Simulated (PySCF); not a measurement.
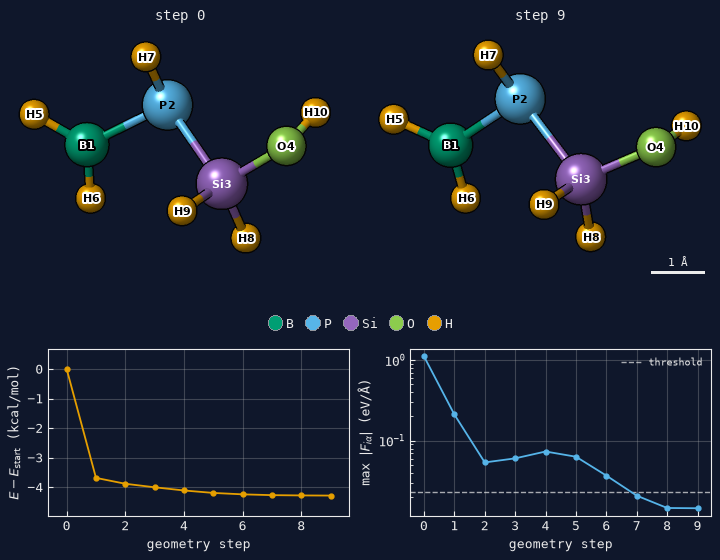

First and last geometry of a relaxation of BSiPH6O, with the history of the run. A ball-and-stick model, seen at a tilt.

The start comes from GFN2-xTB.

Method: PBE0-D3(BJ)/def2-SVP geometry optimisation, gas phase (PySCF). 

Q: Did the run converge, and what did it change?

A: It converged. The largest move after the best rigid fit is that of H10, 0.45 Å. By element the largest moves are H 0.45 Å, P 0.30 Å, O 0.20 Å, Si 0.14 Å, B 0.11 Å. Among the contacts that change: Si3–O4 1.620 → 1.662 Å, P2–H7 1.379 → 1.419 Å, B1–H5 1.169 → 1.206 Å, Si3–H8 1.464 → 1.494 Å. Bond angles that change, for instance: Si3–O4–H10 122.5° → 116.7°, Si3–P2–H7 102.0° → 106.7°, B1–P2–H7 104.2° → 108.2°. After 9 geometry steps the energy has fallen by 4.28 kcal/mol. The largest force component goes from 1.1 to 0.015 eV/Å. The run took of the order of 27 core-seconds on a shared host.
